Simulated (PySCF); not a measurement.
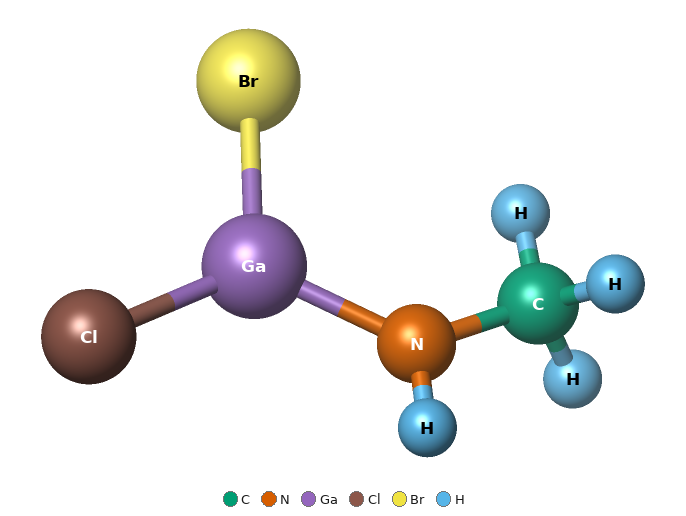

Computed geometry: GFN2-xTB optimisation. No frequency run is at hand to confirm it as a minimum. Properties computed with CAM-B3LYP/def2-SVPD, gas phase (PySCF 2.14.0). Excitations: vertical, linear response.

Give the lowest vertical singlet excitation at this level.

Answer. 4.97 eV.

Give the mean static polarisability at this level.

Answer. 82.7 bohr³.

What is the brightest of the 8 lowest singlets?

Answer. 7.01 eV.

What is the HOMO energy (Kohn–Sham orbital)?

Answer. −8.61 eV.

The geometry is semi-empirical. Around Br, Ga such bond lengths and angles can be off by a tenth of an ångström or more and by several degrees, and values that hang on the shape move with them.

Run time: the TDDFT CAM-B3LYP/def2-SVPD run behind this (9 atoms in its input) took 24 s (wall time) on one thread (processor not recorded).
